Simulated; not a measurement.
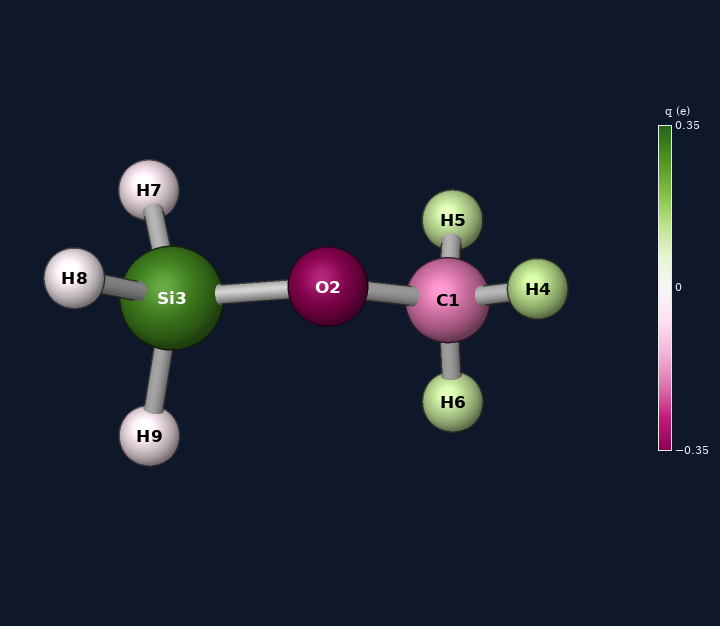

Atoms are coloured by their Mulliken charges. The geometry was computed by an optimisation with PBE0-D4/def2-TZVP. No frequency run is at hand to confirm it as a minimum. Level of theory: RKS PBE0-D4/def2-TZVP.

**Which atom carries the highest charge (most positive or least negative)?**

Si3 (0.30 e).

**And the lowest?**

O2 (−0.35 e).

Give the Mulliken charges atom by atom.

```csv
atom,value (e)
C1,−0.21
O2,−0.35
Si3,0.30
H4,0.13
H5,0.12
H6,0.12
H7,−0.04
H8,−0.03
H9,−0.04
```

Mulliken values depend strongly on the basis set and can even reverse the polarity of a bond.

Time and hardware: the PBE0-D4/def2-TZVP relaxation behind this (9 atoms in its input) took 25 s (wall time) on 2 threads of AMD EPYC 7R13. The host was shared with other jobs. The program was a development build.
